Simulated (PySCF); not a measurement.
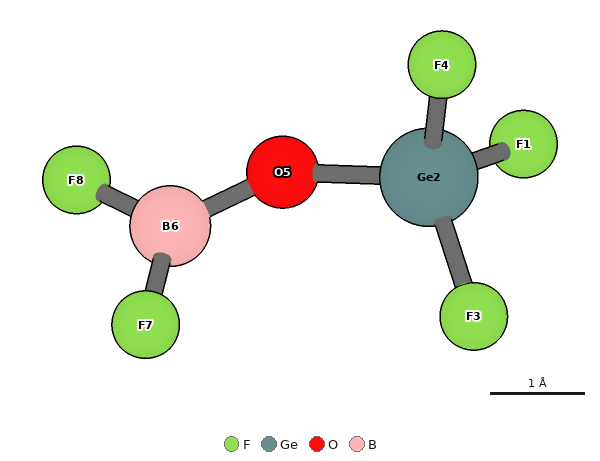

**Figure 1.** The starting structure (ball-and-stick view, seen at a tilt; atoms are numbered from 1 in the order of the input). Sticks mark near contacts. Bond lengths as drawn: B–F 1.32 Å, B–O 1.33 Å, F–Ge 1.64 to 1.70 Å and Ge–O 1.68 Å.

## Geometry relaxation of GeBOF₅

GeBOF₅, computed with PBE0-D3(BJ)/def2-SVP geometry optimisation, gas phase (PySCF 2.14.0).

### Input
```
{"job": {"xc": "PBE0", "basis": "def2-SVP", "d3": "d3bj", "grid": 2, "kind": "geom", "shake": 0.01}, "charge": 0, "multiplicity": 1}
F     -1.715385     1.584775    -0.884599
Ge    -0.763337     0.245349    -0.928719
F     -1.768523    -1.110547    -0.819058
F      0.072514     0.199515    -2.408547
O      0.366177     0.412546     0.298424
B      1.039886    -0.235174     1.247825
F      0.888183    -1.522427     1.478550
F      1.926563     0.397411     1.988224
```

The first line tells a small driver script what to run in PySCF; the rest is the geometry in Å.

Run on 1 CPU thread, shared host.

Command:
```bash
OMP_NUM_THREADS=1 python <driver script> task.json out
```

### What the program printed
```
step   0  E = -2675.02770818  max force = 0.035559
step   1  E = -2675.03074952  max force = 0.023866
step   2  E = -2675.03327107  max force = 0.006603
step   3  E = -2675.03307646  max force = 0.008785
step   4  E = -2675.03365632  max force = 0.001966
step   5  E = -2675.03373450  max force = 0.001808
step   6  E = -2675.03387393  max force = 0.001468
step   7  E = -2675.03398483  max force = 0.002183
step   8  E = -2675.03411526  max force = 0.002638
step   9  E = -2675.03423374  max force = 0.004689
step  10  E = -2675.03437679  max force = 0.002703
step  11  E = -2675.03449445  max force = 0.001299
step  12  E = -2675.03462529  max force = 0.000763
step  13  E = -2675.03460360  max force = 0.000948
step  14  E = -2675.03463848  max force = 0.000396
optimisation converged
```

### Trajectory as extended XYZ (Å, eV, eV/Å), 15 frames, from step=0 to step=14
```
8
Properties=species:S:1:pos:R:3:forces:R:3 step=0 energy=-72791.21158
F    -1.7154    1.5848   -0.8846   -1.3660   1.8285  -0.0118
Ge   -0.7633    0.2454   -0.9287    0.2420  -1.4413  -1.4320
F    -1.7685   -1.1105   -0.8191   -0.1308  -0.3759   0.0922
F     0.0725    0.1995   -2.4085   -0.0106  -0.0754  -0.1205
O     0.3662    0.4125    0.2984    0.8609   0.5205   0.9583
B     1.0399   -0.2352    1.2478    0.7663  -0.4852   0.7315
F     0.8882   -1.5224    1.4786   -0.2267  -0.1492  -0.1078
F     1.9266    0.3974    1.9882   -0.1352   0.1781  -0.1100
8
Properties=species:S:1:pos:R:3:forces:R:3 step=1 energy=-72791.29434
F    -1.8085    1.6282   -0.9738    0.8497  -1.2272  -0.0631
Ge   -0.7738    0.2219   -0.9905   -0.2727   0.6248   0.7118
F    -1.7149   -1.2020   -0.7777    0.2942   0.5758  -0.0537
F     0.0150    0.1087   -2.5007   -0.1462   0.0716   0.2602
O     0.4145    0.4502    0.2987   -0.6491   0.0148  -0.8445
B     1.0320   -0.3077    1.2363   -0.2765   0.0615  -0.1492
F     0.7632   -1.5894    1.3808    0.1021   0.0012   0.0398
F     1.9006    0.2773    2.0252    0.0985  -0.1225   0.0987
8
Properties=species:S:1:pos:R:3:forces:R:3 step=2 energy=-72791.36296
F    -1.7908    1.5936   -0.9913    0.2218  -0.3395  -0.0359
Ge   -0.7645    0.2250   -0.9721   -0.1285   0.2894   0.2166
F    -1.6999   -1.1773   -0.7361   -0.0144   0.0377   0.0157
F     0.0213    0.0976   -2.4729    0.0190   0.0124  -0.0364
O     0.4007    0.4776    0.2933   -0.1364   0.0453  -0.0802
B     1.0045   -0.2957    1.2270    0.1612  -0.0353  -0.2085
F     0.7665   -1.5875    1.3262   -0.0695  -0.0005   0.0365
F     1.8903    0.2538    2.0241   -0.0531  -0.0094   0.0921
8
Properties=species:S:1:pos:R:3:forces:R:3 step=3 energy=-72791.35766
F    -1.7779    1.5755   -0.9970   -0.1801   0.2374  -0.0206
Ge   -0.7540    0.2306   -0.9590    0.0279  -0.1361  -0.1185
F    -1.6871   -1.1606   -0.6866   -0.0988  -0.1282   0.0366
F     0.0108    0.0845   -2.4681    0.0474  -0.0187  -0.0846
O     0.4205    0.4983    0.2769    0.3655   0.1401   0.1013
B     1.0311   -0.2967    1.1872   -0.4517   0.0466   0.3609
F     0.7431   -1.5795    1.2720    0.1707  -0.1039  -0.0944
F     1.8415    0.2349    2.0729    0.1191  -0.0371  -0.1807
8
Properties=species:S:1:pos:R:3:forces:R:3 step=4 energy=-72791.37344
F    -1.7799    1.5886   -1.0146   -0.0634   0.0904  -0.0123
Ge   -0.7596    0.2353   -0.9567    0.0107  -0.1011  -0.0726
F    -1.7039   -1.1532   -0.6852   -0.0237  -0.0138   0.0222
F     0.0216    0.0752   -2.4586    0.0033  -0.0029  -0.0022
O     0.4085    0.5027    0.2928    0.0735   0.0918   0.0995
B     1.0100   -0.2970    1.2054    0.0370  -0.0557  -0.0049
F     0.7774   -1.5934    1.2530   -0.0141  -0.0075  -0.0119
F     1.8538    0.2289    2.0621   -0.0233  -0.0012  -0.0176
8
Properties=species:S:1:pos:R:3:forces:R:3 step=5 energy=-72791.37557
F    -1.7774    1.5986   -1.0228   -0.0124   0.0312  -0.0043
Ge   -0.7603    0.2410   -0.9512    0.0019  -0.0638  -0.0365
F    -1.7106   -1.1417   -0.6671   -0.0095   0.0102   0.0156
F     0.0221    0.0655   -2.4510   -0.0040  -0.0015   0.0019
O     0.4101    0.5114    0.2990    0.0148   0.0929   0.0600
B     1.0111   -0.3014    1.2007    0.0308  -0.0569  -0.0350
F     0.7875   -1.6002    1.2185   -0.0082  -0.0091   0.0047
F     1.8456    0.2139    2.0721   -0.0134  -0.0030  -0.0065
8
Properties=species:S:1:pos:R:3:forces:R:3 step=6 energy=-72791.37936
F    -1.7693    1.6230   -1.0379    0.0417  -0.0255   0.0102
Ge   -0.7617    0.2577   -0.9339   -0.0072  -0.0055  -0.0072
F    -1.7266   -1.1078   -0.6139    0.0080   0.0286   0.0022
F     0.0193    0.0443   -2.4298   -0.0156  -0.0076   0.0041
O     0.4145    0.5377    0.3149   -0.0755   0.0085   0.0030
B     1.0142   -0.3162    1.1802    0.0301  -0.0274  -0.0176
F     0.8109   -1.6182    1.1302   -0.0180   0.0188  -0.0240
F     1.8269    0.1665    2.0885    0.0365   0.0100   0.0293
8
Properties=species:S:1:pos:R:3:forces:R:3 step=7 energy=-72791.38238
F    -1.7543    1.6520   -1.0555    0.0440  -0.0195   0.0171
Ge   -0.7669    0.2764   -0.9043    0.0254   0.0326   0.0084
F    -1.7550   -1.0600   -0.5377    0.0076   0.0172  -0.0081
F     0.0131    0.0072   -2.3919   -0.0159  -0.0189  -0.0033
O     0.4113    0.5727    0.3446   -0.1123   0.0151   0.0220
B     1.0219   -0.3299    1.1531    0.0297   0.0293  -0.1019
F     0.8448   -1.6256    0.9815    0.0286  -0.0306   0.0540
F     1.8132    0.0943    2.1084   -0.0071  -0.0252   0.0118
8
Properties=species:S:1:pos:R:3:forces:R:3 step=8 energy=-72791.38593
F    -1.7285    1.6890   -1.0741    0.0462  -0.0265   0.0214
Ge   -0.7765    0.2941   -0.8762    0.0442   0.0983   0.0069
F    -1.8010   -1.0042   -0.4756    0.0027  -0.0029  -0.0042
F     0.0059   -0.0353   -2.3506   -0.0087  -0.0263  -0.0034
O     0.3955    0.5967    0.3817   -0.1356  -0.1038   0.0021
B     1.0317   -0.3476    1.1226    0.0487   0.1068  -0.0404
F     0.9159   -1.6318    0.8422    0.0041  -0.0151   0.0098
F     1.7851    0.0261    2.1283   -0.0016  -0.0305   0.0079
8
Properties=species:S:1:pos:R:3:forces:R:3 step=9 energy=-72791.38915
F    -1.6699    1.7499   -1.1008    0.0249  -0.0233   0.0123
Ge   -0.7942    0.3180   -0.8325    0.0552   0.1449  -0.0077
F    -1.8896   -0.9112   -0.4030   -0.0088  -0.0241   0.0024
F     0.0008   -0.1072   -2.2761   -0.0117  -0.0252   0.0226
O     0.3500    0.6152    0.4560   -0.0927  -0.2411  -0.0342
B     1.0468   -0.3726    1.0785    0.0522   0.1489   0.0581
F     1.0503   -1.6098    0.6165   -0.0423  -0.0027  -0.0327
F     1.7339   -0.0951    2.1597    0.0232   0.0227  -0.0207
8
Properties=species:S:1:pos:R:3:forces:R:3 step=10 energy=-72791.39304
F    -1.6697    1.7480   -1.0818   -0.0060  -0.0036  -0.0178
Ge   -0.8007    0.3060   -0.8559    0.0204   0.0572   0.0072
F    -1.8945   -0.9384   -0.4676   -0.0078  -0.0070   0.0079
F    -0.0041   -0.0893   -2.3066    0.0062  -0.0101   0.0134
O     0.3332    0.5787    0.4394    0.0014  -0.1390   0.0004
B     1.0520   -0.3653    1.0996    0.0024   0.0077   0.0900
F     1.0597   -1.6294    0.7172   -0.0456   0.0532  -0.0746
F     1.7521   -0.0231    2.1540    0.0291   0.0415  -0.0266
8
Properties=species:S:1:pos:R:3:forces:R:3 step=11 energy=-72791.39624
F    -1.6592    1.7607   -1.0854   -0.0001  -0.0119  -0.0145
Ge   -0.8107    0.3091   -0.8429    0.0083   0.0432   0.0111
F    -1.9221   -0.9219   -0.4614   -0.0098   0.0023   0.0085
F    -0.0029   -0.1053   -2.2816    0.0122  -0.0052   0.0037
O     0.3111    0.5730    0.4643   -0.0121  -0.0668   0.0012
B     1.0585   -0.3694    1.0919    0.0096  -0.0059   0.0409
F     1.0843   -1.6211    0.6708   -0.0231   0.0239  -0.0281
F     1.7688   -0.0380    2.1426    0.0148   0.0204  -0.0228
8
Properties=species:S:1:pos:R:3:forces:R:3 step=12 energy=-72791.39981
F    -1.6215    1.7966   -1.0921    0.0037  -0.0104  -0.0116
Ge   -0.8347    0.3180   -0.8107   -0.0174  -0.0145   0.0023
F    -1.9991   -0.8709   -0.4525    0.0020   0.0212  -0.0001
F     0.0024   -0.1439   -2.2180    0.0039   0.0125  -0.0007
O     0.2537    0.5496    0.5290   -0.0243   0.0271   0.0123
B     1.0734   -0.3839    1.0704    0.0140  -0.0392  -0.0370
F     1.1476   -1.6006    0.5598    0.0149   0.0056   0.0296
F     1.8062   -0.0777    2.1123    0.0032  -0.0023   0.0051
8
Properties=species:S:1:pos:R:3:forces:R:3 step=13 energy=-72791.39921
F    -1.5869    1.8215   -1.0925   -0.0084  -0.0020  -0.0132
Ge   -0.8504    0.3211   -0.7940   -0.0151  -0.0233   0.0054
F    -2.0552   -0.8329   -0.4566    0.0072   0.0122  -0.0017
F    -0.0003   -0.1683   -2.1841    0.0032   0.0171  -0.0085
O     0.2156    0.5235    0.5678   -0.0073   0.0226   0.0045
B     1.0837   -0.3942    1.0580    0.0125  -0.0488  -0.0342
F     1.2064   -1.5837    0.4954    0.0039   0.0188   0.0375
F     1.8152   -0.0999    2.1042    0.0040   0.0036   0.0103
8
Properties=species:S:1:pos:R:3:forces:R:3 step=14 energy=-72791.40016
F    -1.6038    1.8093   -1.0946   -0.0030   0.0000  -0.0061
Ge   -0.8451    0.3181   -0.8045   -0.0007  -0.0128   0.0059
F    -2.0333   -0.8519   -0.4657   -0.0001   0.0063   0.0016
F     0.0034   -0.1519   -2.2022    0.0057   0.0071  -0.0018
O     0.2283    0.5289    0.5501   -0.0072   0.0127   0.0027
B     1.0799   -0.3901    1.0674    0.0061  -0.0203  -0.0166
F     1.1825   -1.5980    0.5427    0.0013   0.0071   0.0079
F     1.8163   -0.0772    2.1051   -0.0019   0.0000   0.0064
```

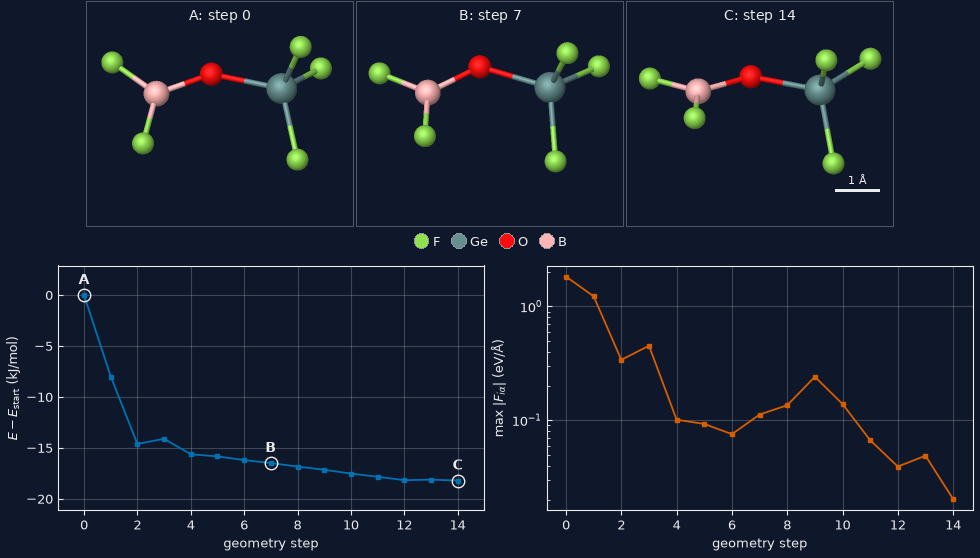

**Figure 2.** Frames of the relaxation (ball-and-stick view, seen at a tilt) above the curves, on which the letters mark them (steps are counted from 0).

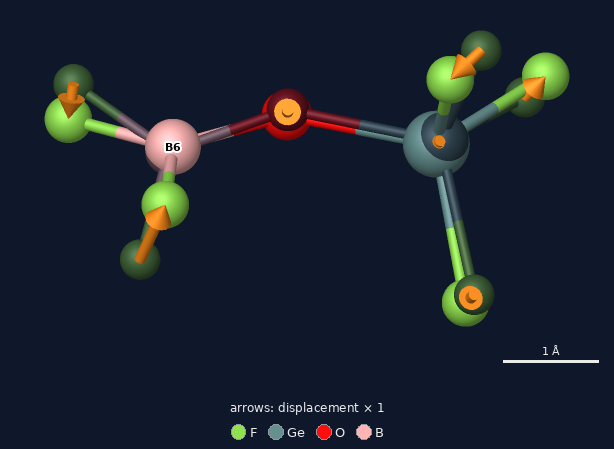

**Figure 3.** Start (faint) and end (solid) with the displacements as orange arrows, at true length (ball-and-stick view, seen at a tilt). The two geometries are laid on each other by the best rigid fit. The atom that moves furthest after the best rigid fit is F7 (0.87 Å). By element the largest moves are F 0.87 Å, O 0.40 Å, Ge 0.10 Å, B 0.07 Å. Among the contacts that change: Ge2–O5 1.676 → 1.741 Å, F1–Ge2 1.644 → 1.698 Å, O5–B6 1.332 → 1.355 Å, Ge2–F3 1.691 → 1.702 Å. Among the angles that change: Ge2–O5–B6 144.5° → 127.0°, F3–Ge2–O5 115.7° → 111.0°, F4–Ge2–O5 108.0° → 111.4°. After 14 geometry steps the energy has fallen by 18.2 kJ/mol. The largest force component goes from 1.8 to 0.02 eV/Å. (Atoms are counted from 1 in the order of the input.)

### Key numbers

```json
{"quantity": "outcome", "value": "converged"}
{"quantity": "total energy", "value": "−2675.034638 hartree"}
{"quantity": "dipole moment", "value": "0.30 D"}
{"quantity": "point group", "value": "C1"}
{"quantity": "wall time", "value": "2.4 min"}
{"quantity": "peak memory", "value": "0.69 GiB"}
```

Hardware: one thread of Arm Neoverse V1. The machine was shared with other jobs.
